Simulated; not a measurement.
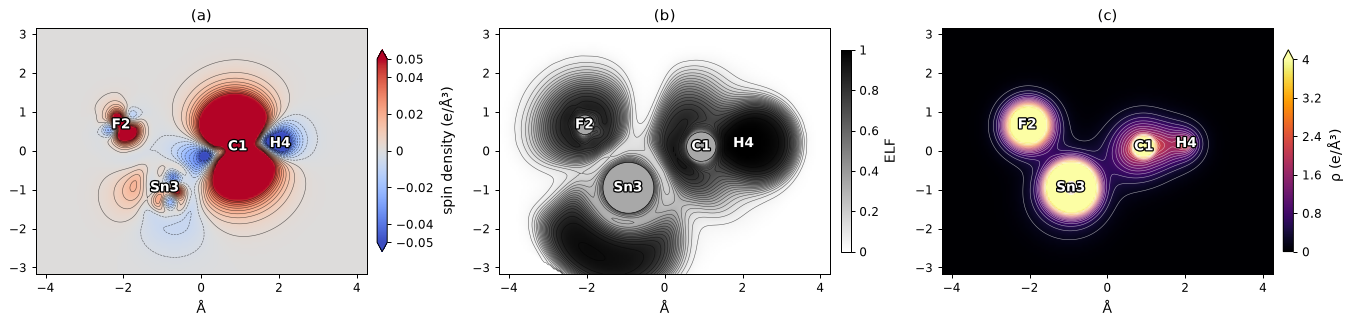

The picture shows: CHFSn (triplet). (a) spin density; (b) electron localisation function; (c) electron density on the molecular plane. Grey discs cover the atomic cores in the ELF map.

Geometry: r2SCAN-D4/def2-SVP; core potentials replace the inner electrons of Sn.

Theory: isolated molecule in a Gaussian basis; Kohn-Sham density functional theory, functional PBE0.

| atom | x (Å) | y (Å) | z (Å) |
| --- | --- | --- | --- |
| C | -3.1950 | -1.9132 | 0.1507 |
| F | -2.1357 | 0.9298 | 0.3662 |
| Sn | -1.3604 | -0.8666 | 0.5519 |
| H | -3.8241 | -2.8072 | 0.0172 |

Interpret the plot.

The section cuts through C, F, Sn and H sites. Sn–F (1.97 Å): ρ is about 0.76 e/Å³ halfway; the ELF peaks at about 0.85 in the valence shell of F, 0.5 Å from its nucleus, and drops to about 0.15 between the two atoms. C–Sn (2.15 Å): ρ is about 0.65 e/Å³ halfway; the ELF peaks at about 0.90 in the valence shell of C, 0.7 Å from its nucleus, and drops to about 0.15 between the two atoms. C–H (1.10 Å): the density is about 2 e/Å³ at the midpoint; the ELF climbs to about 1 towards the hydrogen, as it does in any bond to H (a covalent bond by its length). The ELF also peaks beside F2, away from the bonds: non-bonding electrons, paired or unpaired. The unpaired spin (2 electrons) lies mostly on C1 (about 1.6), Sn3 (about 0.3) and H4 (about 0.1), in electrons by Hirshfeld's partition.

Time and hardware: the run behind this (4 atoms in its input) took 8.4 s of wall time on one thread of AMD EPYC 7R43 (Zen 3). Launch command: `dft run input.yaml --threads 1 --pin off --max-ram 2610MiB --events-out events.jsonl --progress --plain --runs-dir runs`. The host was shared with other jobs. The program was a development build.
